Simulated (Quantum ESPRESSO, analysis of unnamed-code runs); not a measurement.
# LiF (Fm-3m):H_F (0), one setting at a time (Quantum ESPRESSO)

How far must the settings be pushed before the highest mode of the displaced atoms of H_F (0) in LiF (Fm-3m) settles, and what does each step cost?

Plane-wave DFT in Quantum ESPRESSO 7.5 at the zone centre of each supercell, on GBRV ultrasoft potentials unless a row says otherwise, each set-up with its own host cell. After a relaxation a few atoms at the defect (those nearest to its light atom or its centre) are displaced by ±0.015 Å, the others held, and the harmonic modes are solved from the forces. Times come from shared hosts of several kinds and count the displaced-atom runs alone. These are calculated values, not measurements.

In the base set-up the atom that carries the highest mode (H) ends with Li at 1.96, Li at 1.96, Li at 1.96, Li at 1.96, Li at 1.96 and Li at 1.96 Å as nearest neighbours. The structures are local minima reached from one kind of start; other sites or distortions can lie lower, and none is compared here.

### 1. Size of the cell

Images of the defect overlap, and the zone centre samples the host's bands coarsely; both fade as cells grow, though unevenly, since the sampling depends on the cell's shape. All at LDA, 45 Ry.

```tsv
host atoms (repeat)	highest modes (cm⁻¹)	highest lies on	atoms displaced	wall time × threads	note
32 (6.8 Å)	1004 (3), 517, 467 (3)	H27, share 0.99	7	2.5 min × 4	
54 (8.3 Å)	1009, 1008, 1005	H28, share 0.99	7	5.5 min × 4	
64 (7.8 Å)	1013 (3), 522, 467 (3)	H31, share 0.99	7	5.9 min × 4
```

Over cells of 32 to 64 atoms the highest mode of the displaced atoms lies between 1004 and 1013 cm⁻¹, ends at 1013 and is within about 10 cm⁻¹ of the last value from 32 atoms on.

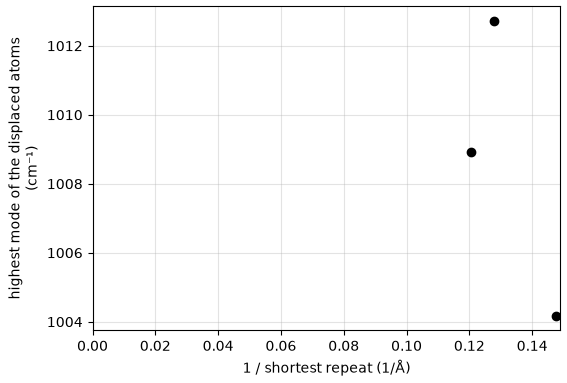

The highest mode of the displaced atoms against the inverse repeat of the cell.

### 2. Plane-wave cutoff

Host cell and all else are run anew at each cutoff; differences of energies settle sooner than total energies. 64 host atoms, LDA.

```tsv
cutoff (Ry), host volume an atom (Å³)	highest modes (cm⁻¹)	highest lies on	atoms displaced	wall time × threads	note
25 (6.28)	1223 (3), 602, 579 (3)	H31, share 0.99	7	2.8 min × 4	unlike the base (H has Li 1.83, Li 1.83, Li 1.83, Li 1.83, Li 1.83, Li 1.83 Å)
31 (7.08)	1077 (3), 548, 507 (3)	H31, share 0.99	7	4.4 min × 4	
38 (7.45)	1018 (3), 524, 470 (3)	H31, share 0.99	7	5.5 min × 4	
45 (7.48)	1013 (3), 522, 467 (3)	H31, share 0.99	7	5.9 min × 4	
58 (7.48)	1013 (3), 521, 467 (3)	H31, share 0.99	7	16 min × 4
```

Against the cutoff it is within about 10 cm⁻¹ of the last value from 38 Ry on. The lowest cutoff compared, 31 Ry, is off by 64 cm⁻¹. Its host cell is 5 % smaller than at the highest, so the spread mixes the basis error with a changed crystal.

### 3. Functional

Each functional has its own host cell and relaxed structures. 64 host atoms.

```tsv
functional	highest modes (cm⁻¹)	highest lies on	atoms displaced	wall time × threads	note
PBE	938 (3), 480, 423 (3)	H31, share 0.98	7	9.2 min × 4	
LDA	1013 (3), 522, 467 (3)	H31, share 0.99	7	5.9 min × 4
```

The functionals span 75 cm⁻¹, from PBE (938) to LDA (1013).

### 4. Potentials

Other sets of potentials, each at the cutoff given and in its own relaxed host cell, with the same functional (LDA, in another of its fits) and 64 host atoms.

```tsv
potentials (cutoff in Ry; host volume an atom, Å³)	highest modes (cm⁻¹)	highest lies on	atoms displaced	wall time × threads	note
JTH 2.0 LDA (40; 7.36)	1038 (3), 531, 485 (3)	H31, share 0.99	7	5.5 min × 4	
PseudoDojo 0.4.1 SR LDA standard (84; 7.44)	1017 (3), 523, 467 (3)	H31, share 0.99	7	12 min × 4	
GBRV 1.5 (45; 7.48)	1013 (3), 522, 467 (3)	H31, share 0.99	7	5.9 min × 4
```

In the highest mode of the displaced atoms the rows differ by up to 25 cm⁻¹. The cutoffs of the other sets were not varied, so one may be too low; that error, in the host cell too, is part of the difference.

### 5. Summary of results

| Item | Value |
| --- | --- |
| highest mode of the displaced atoms, largest cell compared (64 atoms, LDA) | 1013 cm⁻¹ |
| spread over the cutoffs, unmarked rows | 64 cm⁻¹ |
| spread over these functionals, unmarked rows | 75 cm⁻¹ |
| spread over the potentials at these cutoffs, unmarked rows | 25 cm⁻¹ |

In words: Among the unmarked rows shown, the highest mode of the displaced atoms spans, largest first: the local or semilocal functional (75 cm⁻¹), the cutoff (64 cm⁻¹), the potentials with their cutoffs (25 cm⁻¹) and the cell (size and shape) (9 cm⁻¹). Each range rests on a few rows, one of which can set it, so near ranges are not ranked by this. With the marked rows counted, the ranges are: plane-wave cutoff 211 cm⁻¹; the order can then change. Harmonic modes with the far atoms held; a number in brackets behind a mode counts modes that lie together (within 0.3 cm⁻¹, 1.3 in Quantum ESPRESSO). The modes aren't set against the host's spectrum here; a mode inside it is discrete only because the far atoms are held. Rows marked as unlike the base differ from it in neighbours, bond lengths or modes: another site, or the same one much changed. They are left out of the comparisons, so the ranges can understate what a setting does, and which structure lies lower wasn't compared.

Measured cost of this study's runs, whether or not they are used above (Quantum ESPRESSO's pw.x), on shared hosts:

| run | level | formula | atoms | k-mesh | cutoff | hardware | runs | wall time |
| --- | --- | --- | --- | --- | --- | --- | --- | --- |
| cell relaxation | LDA | LiF | 2 | 9×9×9 | 612.3 eV | 4 MPI ranks of Arm Neoverse V2 | 1 | 3.9 s |
| relaxation of atoms | LDA | Li27HF26 | 54 | – | 612.3 eV | 4 MPI ranks of Arm Neoverse V2 | 1 | 84 s |
| SCF | LDA | Li27HF26 | 54 | – | 612.3 eV | 4 MPI ranks of Arm Neoverse V2 | 42 | 7.4 to 8.7 s each |
| cell relaxation | LDA | LiF | 2 | 9×9×9 | 340.1 eV to 1142.9 eV | 4 MPI ranks of Arm Neoverse V1 | 7 | 2.2 to 7.5 s each |
| relaxation of atoms | LDA | Li32HF31 | 64 | – | 340.1 eV to 1142.9 eV | 4 MPI ranks of Arm Neoverse V1 | 6 | 36 s to 3.4 min each |
| SCF | LDA | Li32HF31 | 64 | – | 340.1 eV to 1142.9 eV | 4 MPI ranks of Arm Neoverse V1 | 252 | 3.8 to 18 s each |
| relaxation of atoms | LDA | Li16HF15 | 32 | – | 612.3 eV | 4 MPI ranks of Arm Neoverse V1 | 1 | 27 s |
| SCF | LDA | Li16HF15 | 32 | – | 612.3 eV | 4 MPI ranks of Arm Neoverse V1 | 42 | 3.2 to 3.9 s each |
| cell relaxation | LDA | LiF | 2 | 9×9×9 | 789.1 eV | 4 MPI ranks of Arm Neoverse N1 | 1 | 11 s |
| relaxation of atoms | LDA | Li32HF31 | 64 | – | 789.1 eV | 4 MPI ranks of Arm Neoverse N1 | 1 | 4.1 min |
| SCF | LDA | Li32HF31 | 64 | – | 789.1 eV | 4 MPI ranks of Arm Neoverse N1 | 42 | 21 to 24 s each |
| cell relaxation | PBE | LiF | 2 | 9×9×9 | 612.3 eV | 4 MPI ranks of Arm Neoverse V1 | 1 | 5.1 s |
| relaxation of atoms | PBE | Li32HF31 | 64 | – | 612.3 eV | 4 MPI ranks of Arm Neoverse V1 | 1 | 2.6 min |
| SCF | PBE | Li32HF31 | 64 | – | 612.3 eV | 4 MPI ranks of Arm Neoverse V1 | 42 | 12 to 14 s each |

[Logs are printed without paths, hosts, clocks, repeated set-up lines and the standing remarks that a program may print on its own settings, such as how far it seeks lower states.]

[Hosts, paths, dates, database ids (printed as entryN), source tags and the programs' standing remarks are cut or masked in the printed files.]
